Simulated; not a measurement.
# Electron bands of puckered SnTe monolayer

Puckered SnTe monolayer, a = 4.673 Å and b = 4.549 Å in the plane. The plot shows bands taken from a PBE calculation by the program (a plane-wave cutoff of 420 eV and 10 × 10 × 1 k-points). Zero is the top of the valence band.

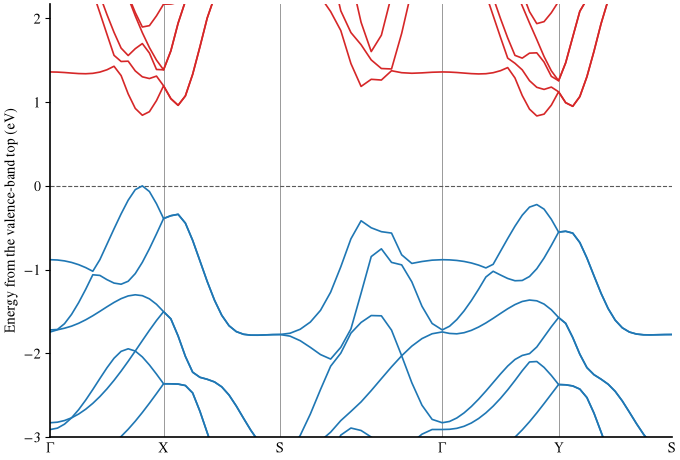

Along this path the valence-band top lies between X and Γ (about 19 % of the way from X) and the conduction-band bottom between Y and Γ (about 19 % of the way from Y). The gap is 0.84 eV, only 9 meV less than the smallest vertical one. Another minimum, between X and Γ (about 19 % of the way from X), lies only 9 meV higher. Spin–orbit coupling is left out.

| point | highest filled (eV) | lowest empty (eV) | difference (eV) |
| --- | --- | --- | --- |
| Γ | −0.88 | 1.36 | 2.24 |
| X | −0.39 | 1.19 | 1.58 |
| S | −1.77 | 2.64 | 4.42 |
| Y | −0.55 | 1.12 | 1.68 |

Some of these levels lie outside the frame of the plot.

Measured cost: 52 s on 2 threads of Arm Neoverse V2, shared host (SCF, bands and DOS, PBE-D3(BJ), SnTe, 4 atoms, k-mesh 10×10×1, cutoff 420 eV).
